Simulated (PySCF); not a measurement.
# Run report: C3H5F2, geometry relaxation

The run: geometry relaxation of C3H5F2, multiplicity 2. Method and program: PBE0-D3(BJ)/def2-SVP geometry optimisation, gas phase (PySCF 2.14.0).

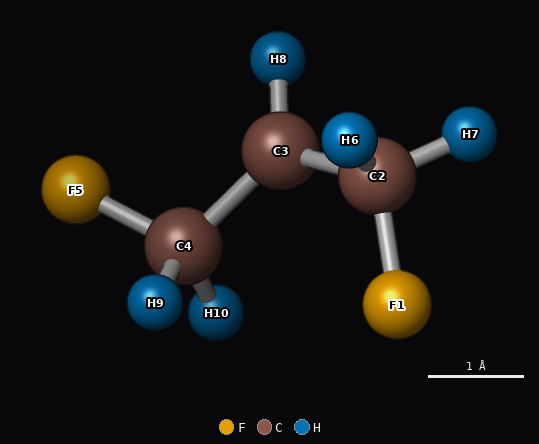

*The input geometry (ball-and-stick view, seen at a tilt; atoms are numbered from 1 in the order of the input).*

Bond lengths as drawn: C–C 1.47 Å, C–F 1.37 to 1.38 Å and C–H 1.07 to 1.11 Å.

Input:
```
{"job": {"xc": "PBE0", "basis": "def2-SVP", "d3": "d3bj", "grid": 1, "kind": "geom"}, "charge": 0, "multiplicity": 2}
F      0.352733    -1.365045     1.430256
C      1.010827    -0.357552     0.760594
C      0.258274     0.092809    -0.423858
C     -1.199466    -0.093269    -0.519976
F     -1.767811     0.846235    -1.347366
H      1.148567     0.448840     1.503801
H      2.001030    -0.746230     0.489868
H      0.775522     0.613384    -1.206818
H     -1.687702    -0.006385     0.460372
H     -1.472128    -1.074902    -0.947408
```

The first line tells a small driver script what to run in PySCF; the rest is the geometry in Å.

Machine: 1 CPU thread, shared host.

Run as:
```bash
OMP_NUM_THREADS=1 python <driver script> task.json out
```

Log:
```
step   0  E = -316.36714997  max force = 0.011584
step   1  E = -316.36831635  max force = 0.001610
step   2  E = -316.36839580  max force = 0.000699
step   3  E = -316.36842476  max force = 0.000545
step   4  E = -316.36843649  max force = 0.000481
step   5  E = -316.36846976  max force = 0.000669
step   6  E = -316.36847407  max force = 0.000964
step   7  E = -316.36849481  max force = 0.000350
step   8  E = -316.36850716  max force = 0.000258
optimisation converged
```

Trajectory as extended XYZ (Å, eV, eV/Å), 9 frames, from step=0 to step=8:
```
10
Properties=species:S:1:pos:R:3:forces:R:3 step=0 energy=-8608.78864
F     0.3527   -1.3651    1.4303   -0.2350  -0.1603  -0.0488
C     1.0108   -0.3575    0.7606   -0.1341  -0.2591   0.2891
C     0.2583    0.0928   -0.4239   -0.1734  -0.3244   0.5418
C    -1.1995   -0.0933   -0.5200   -0.3310   0.2372  -0.3492
F    -1.7678    0.8462   -1.3474    0.0668   0.1991  -0.1162
H     1.1486    0.4488    1.5038    0.1318   0.2538  -0.0160
H     2.0010   -0.7462    0.4899    0.2961   0.1195  -0.1228
H     0.7755    0.6134   -1.2068    0.3055   0.3402  -0.5957
H    -1.6877   -0.0064    0.4604    0.0054  -0.1606   0.2876
H    -1.4721   -1.0749   -0.9474    0.0678  -0.2454   0.1303
10
Properties=species:S:1:pos:R:3:forces:R:3 step=1 energy=-8608.82038
F     0.3508   -1.4644    1.3429    0.0502   0.0354  -0.0038
C     1.0084   -0.4054    0.7529   -0.0038  -0.0073  -0.0403
C     0.2604    0.0863   -0.4229    0.0142   0.0598  -0.0828
C    -1.2129   -0.0403   -0.5040    0.0602  -0.0247   0.0704
F    -1.7444    0.9264   -1.3201   -0.0121  -0.0257   0.0114
H     1.1213    0.3876    1.5231   -0.0233  -0.0283   0.0231
H     2.0273   -0.7255    0.4678   -0.0219  -0.0073   0.0303
H     0.7847    0.5908   -1.2410   -0.0228  -0.0475   0.0430
H    -1.6663    0.0360    0.5033   -0.0198   0.0191  -0.0293
H    -1.5071   -1.0335   -0.9021   -0.0209   0.0265  -0.0221
10
Properties=species:S:1:pos:R:3:forces:R:3 step=2 energy=-8608.82254
F     0.3807   -1.5029    1.3070    0.0148   0.0136  -0.0060
C     1.0122   -0.4143    0.7414    0.0029  -0.0117  -0.0017
C     0.2615    0.0761   -0.4331    0.0086   0.0360  -0.0106
C    -1.2145   -0.0246   -0.4888    0.0075  -0.0053  -0.0007
F    -1.7443    0.9520   -1.2956    0.0022  -0.0123   0.0107
H     1.0887    0.3639    1.5311   -0.0137  -0.0073  -0.0085
H     2.0428   -0.6998    0.4657   -0.0082   0.0002   0.0104
H     0.7836    0.5567   -1.2656   -0.0164  -0.0309   0.0158
H    -1.6534    0.0601    0.5238    0.0015   0.0087  -0.0058
H    -1.5353   -1.0097   -0.8861    0.0009   0.0089  -0.0035
10
Properties=species:S:1:pos:R:3:forces:R:3 step=3 energy=-8608.82333
F     0.3981   -1.5214    1.2940   -0.0066  -0.0155   0.0002
C     1.0089   -0.4124    0.7445   -0.0053   0.0061   0.0113
C     0.2662    0.0621   -0.4414   -0.0139   0.0139   0.0280
C    -1.2112   -0.0168   -0.4873   -0.0035   0.0038  -0.0216
F    -1.7328    0.9652   -1.2932    0.0042   0.0019  -0.0015
H     1.0408    0.3629    1.5394    0.0028   0.0072  -0.0122
H     2.0523   -0.6660    0.4912    0.0079  -0.0013  -0.0023
H     0.7913    0.5017   -1.2929    0.0073  -0.0101  -0.0134
H    -1.6424    0.0786    0.5271    0.0026  -0.0013   0.0060
H    -1.5492   -0.9968   -0.8820    0.0043  -0.0047   0.0054
10
Properties=species:S:1:pos:R:3:forces:R:3 step=4 energy=-8608.82365
F     0.3945   -1.5192    1.3033   -0.0095  -0.0120  -0.0007
C     1.0000   -0.4038    0.7591   -0.0011   0.0046   0.0142
C     0.2721    0.0560   -0.4415   -0.0156  -0.0025   0.0247
C    -1.2047   -0.0165   -0.4987   -0.0126   0.0037  -0.0242
F    -1.7158    0.9597   -1.3183    0.0045   0.0034  -0.0061
H     1.0045    0.3756    1.5500    0.0073   0.0093  -0.0036
H     2.0511   -0.6445    0.5271    0.0065   0.0010  -0.0056
H     0.8072    0.4570   -1.3054    0.0146  -0.0004  -0.0171
H    -1.6434    0.0910    0.5110    0.0001  -0.0027   0.0090
H    -1.5436   -0.9987   -0.8873    0.0058  -0.0044   0.0095
10
Properties=species:S:1:pos:R:3:forces:R:3 step=5 energy=-8608.82455
F     0.3643   -1.4733    1.3667   -0.0084   0.0017  -0.0029
C     0.9666   -0.3581    0.8152    0.0072   0.0077   0.0107
C     0.2919    0.0386   -0.4380   -0.0143  -0.0344   0.0175
C    -1.1808   -0.0378   -0.5486   -0.0205  -0.0063  -0.0262
F    -1.6594    0.8960   -1.4344    0.0040   0.0007  -0.0058
H     0.9021    0.4485    1.5746    0.0091   0.0086   0.0075
H     2.0349   -0.5749    0.6500    0.0036   0.0031  -0.0086
H     0.8632    0.3372   -1.3200    0.0218   0.0180  -0.0162
H    -1.6581    0.1178    0.4367   -0.0055   0.0013   0.0101
H    -1.5031   -1.0384   -0.9032    0.0031  -0.0005   0.0139
10
Properties=species:S:1:pos:R:3:forces:R:3 step=6 energy=-8608.82467
F     0.3327   -1.3796    1.4629   -0.0012   0.0127  -0.0011
C     0.9333   -0.2842    0.8701    0.0088   0.0025   0.0042
C     0.3078    0.0161   -0.4345    0.0141  -0.0496   0.0016
C    -1.1571   -0.0916   -0.6021   -0.0220  -0.0196  -0.0056
F    -1.6096    0.7778   -1.5632   -0.0114   0.0216  -0.0148
H     0.8142    0.5664    1.5723    0.0039   0.0034   0.0149
H     2.0129   -0.4830    0.7671   -0.0025   0.0037  -0.0095
H     0.9145    0.2356   -1.3166    0.0142   0.0245  -0.0095
H    -1.6791    0.1153    0.3505   -0.0046   0.0014   0.0068
H    -1.4481   -1.1176   -0.9078    0.0008  -0.0005   0.0130
10
Properties=species:S:1:pos:R:3:forces:R:3 step=7 energy=-8608.82524
F     0.3456   -1.3708    1.4703    0.0019   0.0072   0.0023
C     0.9408   -0.2805    0.8638   -0.0050   0.0041   0.0026
C     0.3032    0.0090   -0.4375    0.0174  -0.0180  -0.0175
C    -1.1637   -0.0980   -0.5963   -0.0029   0.0009   0.0120
F    -1.6219    0.7742   -1.5531    0.0004  -0.0059   0.0041
H     0.8304    0.5750    1.5622    0.0018  -0.0005  -0.0007
H     2.0193   -0.4801    0.7500   -0.0036  -0.0014  -0.0044
H     0.9043    0.2418   -1.3207   -0.0061   0.0143   0.0041
H    -1.6793    0.1081    0.3602    0.0004   0.0012  -0.0011
H    -1.4572   -1.1235   -0.9001   -0.0042  -0.0019  -0.0014
10
Properties=species:S:1:pos:R:3:forces:R:3 step=8 energy=-8608.82557
F     0.3411   -1.3673    1.4723    0.0040   0.0058   0.0007
C     0.9429   -0.2837    0.8612   -0.0004   0.0033  -0.0092
C     0.3025    0.0082   -0.4382   -0.0031  -0.0133  -0.0046
C    -1.1649   -0.0996   -0.5944    0.0041   0.0014   0.0036
F    -1.6248    0.7771   -1.5463   -0.0032  -0.0062   0.0054
H     0.8436    0.5742    1.5584    0.0017   0.0007  -0.0005
H     2.0191   -0.4925    0.7421   -0.0004  -0.0022   0.0012
H     0.9001    0.2605   -1.3182   -0.0003   0.0092   0.0030
H    -1.6786    0.1022    0.3641   -0.0004   0.0007   0.0004
H    -1.4594   -1.1236   -0.9023   -0.0018   0.0005   0.0000
```

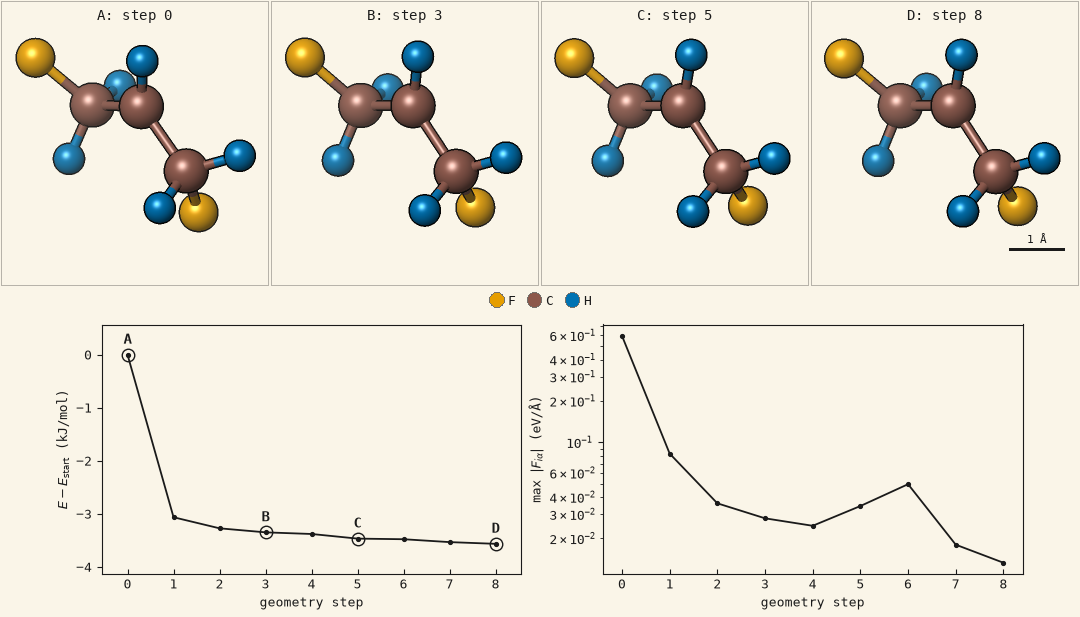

*Frames of the relaxation (ball-and-stick view, seen at a tilt) above the curves, on which the letters mark them (steps are counted from 0).*

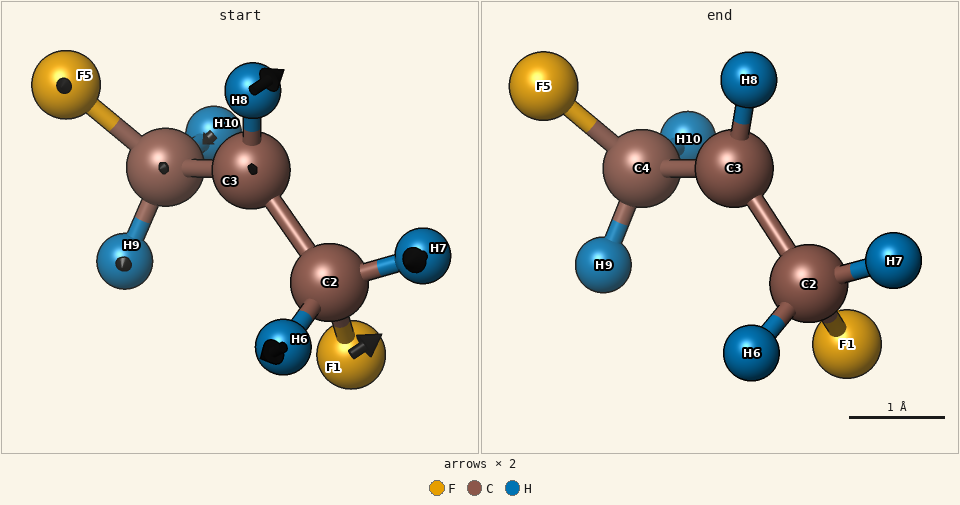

*Before (left) and after (right) the relaxation, at one scale (ball-and-stick view, seen at a tilt). The black arrows give the displacements, magnified 2 times.*

Over 8 geometry steps the energy falls by 3.56 kJ/mol. Largest force component: 0.6 eV/Å at the start, 0.013 eV/Å at the end. H8 moves most after the best rigid fit: 0.25 Å. Largest moves by element: H 0.25 Å, F 0.21 Å, C 0.05 Å. Distances before and after: C3–H8 1.073 → 1.093 Å, C2–H7 1.098 → 1.103 Å, F1–C2 1.377 → 1.382 Å, C2–H6 1.105 → 1.110 Å. Among the angles that change: F5–C4–H10 105.8° → 107.9°. (Atoms are counted from 1 in the order of the input.)

Key numbers:

- outcome: converged
- total energy: −316.368507 hartree
- ⟨S²⟩: 0.755
- dipole moment: 1.38 D
- point group: C1
- wall time: 66 s
- peak memory: 0.53 GiB

Hardware: one thread of Arm Neoverse N1. The machine was shared with other jobs.
